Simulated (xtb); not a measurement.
## Single-point calculation of CH5GaO2

The run: single-point calculation of CH5GaO2, SMILES O[CH2][GaH][OH]. Method and program: GFN0-xTB, ALPB solvent water (xtb 6.7.1).

Some settings of this run were made unusual or wrong on purpose.

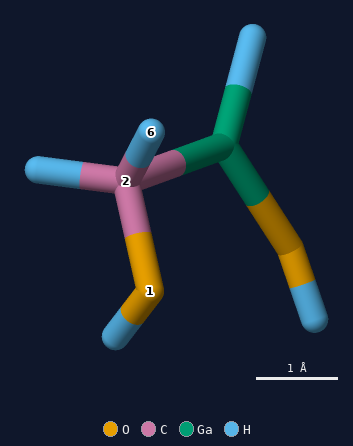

**Figure 1.** The structure (stick view, seen at a tilt; atoms are numbered from 1 in the order of the input). Sticks mark near contacts. Bond lengths as drawn: C–Ga 2.09 Å, C–H 1.10 Å, C–O 1.43 Å, Ga–H 1.57 Å, Ga–O 1.72 Å and H–O 0.93 to 0.95 Å.

### Input (coord)
```
$coord
     -0.469647964575      1.950040513345     -2.457345050406  o
      1.417946548982      0.120679800045     -1.825260007610  c
      0.559355153437     -1.002938125575      1.868789848891  ga
     -2.290863958278     -0.159765005480      3.195196174670  o
     -1.996782889038      1.080963027535     -2.818721156670  h
      3.231339076530      1.117500882154     -1.839563344648  h
      1.481282609775     -1.416740903715     -3.231501592977  h
      2.011719284327     -2.620488886197      3.897613044372  h
     -3.778350538921      0.773967569958      3.222130441125  h
$end
```

Run on 1 thread of Intel Xeon (Granite Rapids), 128 GiB of memory available, shared host.

Run as:
```bash
xtb coord -c 0 --sp --pop --wbo --alpb water --gfn0 --parallel 1 | tee xtb.out
```

### The program's output
```
* xtb version 6.7.1
   ID    Z sym.   atoms
    1    8 o      1, 4
    2    6 c      2
    3   31 ga     3
    4    1 h      5-9

           -------------------------------------------------
          |                Calculation Setup                |
           -------------------------------------------------

          program call               : xtb coord -c 0 --sp --pop --wbo --alpb water --gfn0 --parallel 1
          coordinate file            : coord
          omp threads                :                     1

########################################################################
[WARNING] Please study the warnings concerning your input carefully
-1- prog_main_parseArguments: The use of '--gfn0' is discouraged, please use '--gfn 0' next time
########################################################################

           -------------------------------------------------
          |                 G F N 0 - x T B                 |
           -------------------------------------------------

      * Hamiltonian:
        H0-scaling (s, p, d)           2.000000    2.486800    2.270000
        zeta-weighting                 1.000000
      * Dispersion:
        s8                             2.850000
        a1                             0.800000
        a2                             4.600000
        s9                             0.000000
      * Repulsion:
        kExp                           1.500000
        rExp                           1.000000
      * Coulomb:
        alpha                          0.000000
        third order                    atomic
        anisotropic                    false
      * Polar bond correction:
        rad-shift                      0.053700
        strength                      -0.012900
        en-exp                         3.484700
        en-scale                       0.509700

      * Solvation model:               ALPB
        Solvent                        water
        Parameter file                 internal GFN-FF/ALPB
        Dielectric constant                8.0200E+01
        Reference state                gsolv [1 M gas/solution]
        Free energy shift                  3.6494E-04 Eh       2.2900E-01 kcal/mol
        Temperature                        2.9815E+02 K
        Density                            1.0000E+00 kg/L
        Solvent mass                       1.8000E+01 g/mol
        Interaction kernel             P16
        Born radius scaling (c1)           1.5056E+00
        Born radii integrator          GBOBC
        Born offset                        0.0000E+00 a0       0.0000E+00 AA
        H-bond correction              true
        Ion screening                  false
        Surface tension                    1.0000E-05 Eh       1.5569E+01 dyn/cm
        Grid points                               230 per atom

          ...................................................
          :                      SETUP                      :
          :.................................................:
          :  # basis functions                  32          :
          :  # atomic orbitals                  31          :
          :  # shells                           19          :
          :  # electrons                        24          :
          :  electronic temp.          300.0000000     K    :
          :  accuracy                    1.0000000          :
          :  -> integral cutoff          0.2500000E+02      :
          :  -> integral neglect         0.1000000E-07      :
          ...................................................
  Checking positiv definite overlap ...  done.

         #    Occupation            Energy/Eh            Energy/eV
      -------------------------------------------------------------
         1        2.0000           -0.6903825             -18.7863
       ...           ...                  ...                  ...
         6        2.0000           -0.5196690             -14.1409
         7        2.0000           -0.4883836             -13.2896
         8        2.0000           -0.4842781             -13.1779
         9        2.0000           -0.4569275             -12.4336
        10        2.0000           -0.4350015             -11.8370
        11        2.0000           -0.4346877             -11.8285
        12        2.0000           -0.3809997             -10.3675 (HOMO)
        13                         -0.2511622              -6.8345 (LUMO)
        14                         -0.1954363              -5.3181
        15                         -0.1644399              -4.4746
        16                         -0.1511902              -4.1141
        17                         -0.1316794              -3.5832
       ...                                ...                  ...
        31                          1.4210702              38.6693
      -------------------------------------------------------------
                  HL-Gap            0.1298375 Eh            3.5331 eV
             Fermi-level            0.0000000 Eh            0.0000 eV

 EHT (total)                   0 d,  0 h,  0 min,  0.002 sec
 EHT setup                      ...        0 min,  0.000 sec (  2.524%)
 Coordination number            ...        0 min,  0.000 sec (  1.466%)
 EEQ model density              ...        0 min,  0.000 sec (  2.061%)
 D4 Dispersion                  ...        0 min,  0.000 sec (  5.406%)
 Integral evaluation            ...        0 min,  0.000 sec ( 26.180%)
 Cholesky factorization         ...        0 min,  0.000 sec (  0.919%)
 Zeroth order Hamiltonian       ...        0 min,  0.000 sec ( 11.660%)
 Gradient calculation           ...        0 min,  0.001 sec ( 40.293%)
 GBSA setup                     ...        0 min,  0.000 sec (  5.055%)

         :::::::::::::::::::::::::::::::::::::::::::::::::::::
         ::                     SUMMARY                     ::
         :::::::::::::::::::::::::::::::::::::::::::::::::::::
         :: total energy             -12.597966428455 Eh    ::
         :: total w/o Gsasa/hb       -12.597527900762 Eh    ::
         :: gradient norm              0.042666095804 Eh/a0 ::
         :: HOMO-LUMO gap              3.533058781263 eV    ::
         ::.................................................::
         :: H0 energy                -12.549478504347 Eh    ::
         :: repulsion energy           0.093686325975 Eh    ::
         :: electrostat energy        -0.127611524790 Eh    ::
         :: -> Gsolv                   0.000000000000 Eh    ::
         ::    -> Gsasa               -0.000803466948 Eh    ::
         ::    -> Gshift               0.000364939255 Eh    ::
         :: dispersion energy         -0.001708748582 Eh    ::
         :: short-range corr.         -0.012853976711 Eh    ::
         :: add. restraining           0.000000000000 Eh    ::
         :: total charge               0.000000000000 e     ::
         :::::::::::::::::::::::::::::::::::::::::::::::::::::

           -------------------------------------------------
          |                Property Printout                |
           -------------------------------------------------

    * Orbital Energies and Occupations

         #    Occupation            Energy/Eh            Energy/eV
      -------------------------------------------------------------
         1        2.0000           -0.6903825             -18.7863
         2        2.0000           -0.6825806             -18.5740
         3        2.0000           -0.6088171             -16.5668
         4        2.0000           -0.5553526             -15.1119
         5        2.0000           -0.5376592             -14.6305
         6        2.0000           -0.5196690             -14.1409
         7        2.0000           -0.4883836             -13.2896
         8        2.0000           -0.4842781             -13.1779
         9        2.0000           -0.4569275             -12.4336
        10        2.0000           -0.4350015             -11.8370
        11        2.0000           -0.4346877             -11.8285
        12        2.0000           -0.3809997             -10.3675 (HOMO)
        13                         -0.2511622              -6.8345 (LUMO)
        14                         -0.1954363              -5.3181
        15                         -0.1644399              -4.4746
        16                         -0.1511902              -4.1141
        17                         -0.1316794              -3.5832
        18                         -0.0864025              -2.3511
        19                         -0.0821997              -2.2368
        20                         -0.0539446              -1.4679
        21                         -0.0001735              -0.0047
        22                          0.0375372               1.0214
        23                          0.1272045               3.4614
       ...                                ...                  ...
        31                          1.4210702              38.6693
      -------------------------------------------------------------
                  HL-Gap            0.1298375 Eh            3.5331 eV
             Fermi-level            0.0000000 Eh            0.0000 eV

     #   Z          covCN         q      C6AA      α(0)
     1   8 o        1.664    -0.731    28.301     7.196
     2   6 c        3.532    -0.105    26.335     7.599
     3  31 ga       2.504     0.630   237.012    33.714
     4   8 o        1.566    -0.953    35.258     8.027
     5   1 h        0.806     0.420     0.450     1.053
     6   1 h        0.924     0.121     1.602     1.979
     7   1 h        0.923     0.086     1.921     2.167
     8   1 h        0.899    -0.013     3.299     2.842
     9   1 h        0.808     0.546     0.289     0.844

 Mol. C6AA /au·bohr⁶  :       1354.780789
 Mol. C8AA /au·bohr⁸  :      65961.625342
 Mol. α(0) /au        :         65.421565

Wiberg/Mayer (AO) data.
largest (>0.10) Wiberg bond orders for each atom

 ---------------------------------------------------------------------------
     #   Z sym  total        # sym  WBO       # sym  WBO       # sym  WBO
 ---------------------------------------------------------------------------
     1   8 o    2.073 --     2 c    0.997     5 h    0.988
     2   6 c    3.773 --     1 o    0.997     6 h    0.961     7 h    0.959
                             3 ga   0.777
     3  31 ga   2.451 --     8 h    0.806     2 c    0.777     4 o    0.774
     4   8 o    1.827 --     9 h    0.986     3 ga   0.774
     5   1 h    0.988 --     1 o    0.988
     6   1 h    1.009 --     2 c    0.961
     7   1 h    0.998 --     2 c    0.959
     8   1 h    0.872 --     3 ga   0.806
     9   1 h    0.983 --     4 o    0.986
 ---------------------------------------------------------------------------

Topologies differ in total number of bonds
Writing topology from bond orders to xtbtopo.mol

 dipole moment from electron density (au)
     X       Y       Z
  -0.1314  -0.1378  -0.6984  total (Debye):    1.840

           -------------------------------------------------
          | TOTAL ENERGY              -12.597966428455 Eh   |
          | GRADIENT NORM               0.042666095804 Eh/α |
          | HOMO-LUMO GAP               3.533058781263 eV   |
           -------------------------------------------------

------------------------------------------------------------------------
------------------------------------------------------------------------
 total:
 *  cpu-time:     0 d,  0 h,  0 min,  0.008 sec
 * ratio c/w:     1.000 speedup
 SCF:
 *  cpu-time:     0 d,  0 h,  0 min,  0.002 sec
 * ratio c/w:     0.999 speedup
```

### Standard error
```
normal termination of xtb
```

### Outcome

```csv
quantity,value
outcome,converged
electrons treated,24
total energy,−12.597966 hartree
dispersion energy,−0.001709 hartree
basis functions,32
HOMO,−10.37 eV
LUMO,−6.83 eV
dipole moment,1.84 D
peak memory,0.071 GiB
```

Some settings of this run were drawn to be unusual or wrong (method set to gfn0-xtb (from gfn-ff); sm set to ALPB; solvent set to water; task set to energy (from gradient)). It converged; results that depend on the unusual settings are not reference values.
